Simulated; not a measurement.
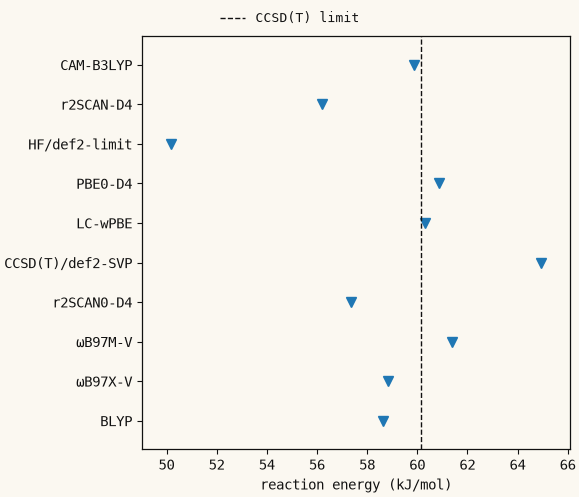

Electronic reaction energy of CH₅BO (BOC) + SiH₃ ([SiH3]) [doublet] → CH₄BO ([BH]OC) [doublet] + SiH₄ ([SiH4]) (SMILES in brackets) at several levels (functionals in def2-TZVPP unless a basis is named), isolated molecules at PBE0-D4 triple-zeta geometries, minima by their frequencies, no zero-point or thermal terms. The line is frozen-core CCSD(T) at the basis limit (MP2 extrapolated from triple and quadruple zeta, plus CCSD(T) less MP2 in a smaller set). No dispersion term is added to CAM-B3LYP, LC-wPBE and BLYP. The distance of CCSD(T)/def2-SVP to the limit includes basis error.

**Which level comes closest to the line (CCSD(T) limit), and which misses most?**

Closest LC-wPBE (60.3 kJ/mol), against 60.1 kJ/mol; farthest HF/def2-limit (50.2 kJ/mol).

**What do zero-point energy and temperature add?**

Zero-point change −3.4 kJ/mol; at 298.15 K and 1 bar the CCSD(T) limit plus thermal terms gives an enthalpy of reaction of 56.7 and a free energy of 59.1 kJ/mol (harmonic PBE0-D4 modes, ideal gas).
